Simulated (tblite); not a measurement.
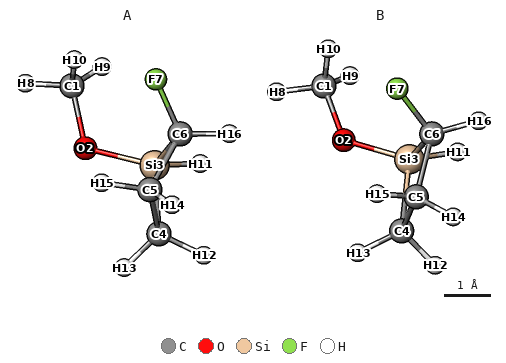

Two geometries of C4H9FOSi, drawn at one scale. One is the start of a relaxation, the other its converged end. Style: ball-and-stick. Shown from a free direction.

Computed with GFN2-xTB geometry optimisation, gas phase (tblite 0.8.0). 

Which of the two is the end point?

Answer. Structure B is the relaxed one. The atom that moves furthest after the best rigid fit is H14 (0.73 Å). Largest moves by element: H 0.73 Å, F 0.58 Å, C 0.34 Å, O 0.22 Å, Si 0.16 Å. Near-neighbour distances that change, for instance: O2–Si3 1.660 → 1.612 Å, C6–F7 1.355 → 1.390 Å, C1–O2 1.435 → 1.402 Å, C4–C5 1.576 → 1.544 Å. Bond angles that change, for instance: C1–O2–Si3 117.6° → 130.5°, F7–C6–H16 111.8° → 105.1°, Si3–C6–H16 111.7° → 118.4°. Among other motions, torsion angles change about C5–C6 by about 25°, C4–C5 by about 25°, Si3–C4 by about 20°. The energy falls by 39.0 kJ/mol in 83 geometry steps.

The GFN2-xTB geometry optimisation behind this (16 atoms in its input) took 1.6 s on one thread of Intel Xeon at 2.5 GHz, with a peak memory of 0.18 GiB. The host was shared with other jobs.
